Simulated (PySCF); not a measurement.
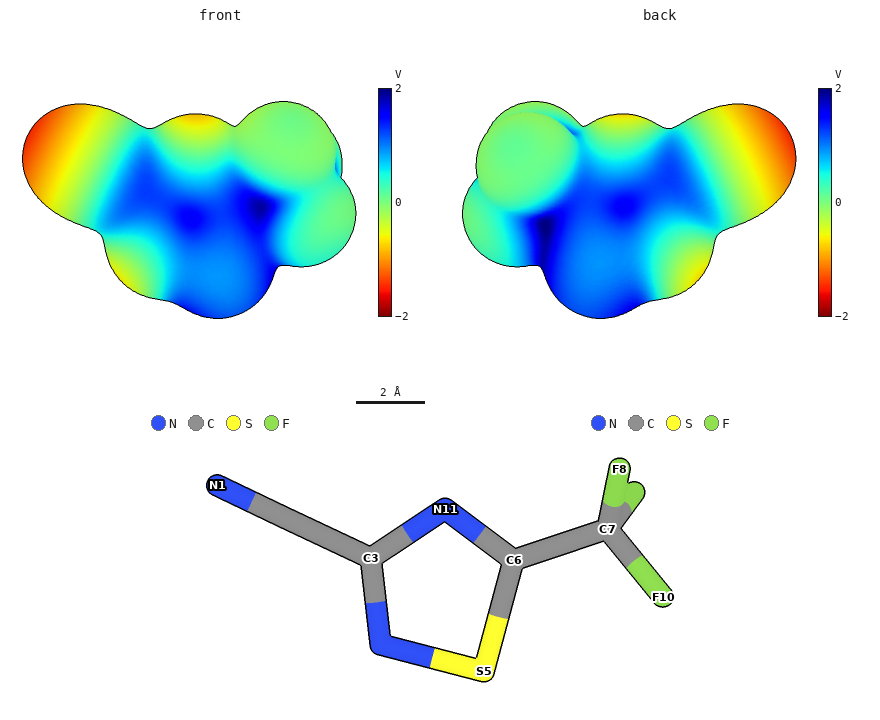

The picture shows: C4F3N3S (SMILES N#Cc1nsc(C(F)(F)F)n1). The electrostatic potential painted on the density surface at 0.002 e/bohr³, seen from the front and from behind; the colour scale runs from red (negative) to blue (positive). The bare structure is drawn below in the same view.

Geometry: GFN2-xTB.

The calculation used PySCF 2.14.0, PBE0/def2-SVPD, SCF density, gas phase.

```yaml
atoms:
  - { symbol: N, position_ang: [-3.7631, 1.3268, 0.1135] }
  - { symbol: C, position_ang: [-2.7866, 0.7338, 0.0733] }
  - { symbol: C, position_ang: [-1.5723, 0.0068, 0.0191] }
  - { symbol: N, position_ang: [-1.5567, -1.3075, -0.0665] }
  - { symbol: S, position_ang: [-0.0505, -1.8625, -0.1154] }
  - { symbol: C, position_ang: [0.5672, -0.2336, -0.0127] }
  - { symbol: C, position_ang: [2.0229, 0.1011, -0.0171] }
  - { symbol: F, position_ang: [2.3369, 1.0221, 0.8922] }
  - { symbol: F, position_ang: [2.4247, 0.5609, -1.2086] }
  - { symbol: F, position_ang: [2.7641, -0.9861, 0.2460] }
  - { symbol: N, position_ang: [-0.3813, 0.6408, 0.0500] }
```

Question: Where is the surface potential most negative and most positive?

Answer: The most negative region (about −1.4 V, or −32 kcal/mol for a unit charge) lies over N1, the most positive (about +1.8 V, or +42 kcal/mol for a unit charge) over S5, C6 and C7. N1 is a likely acceptor of a hydrogen bond.

Question: How polar is the molecule by this calculation?

Answer: Its dipole moment is 3.68 D.

Run time: the TDDFT PBE0/def2-SVPD run behind this (11 atoms in its input) took 56 s on one thread of Arm Neoverse V1, with a peak memory of 0.94 GiB. The host was shared with other jobs.
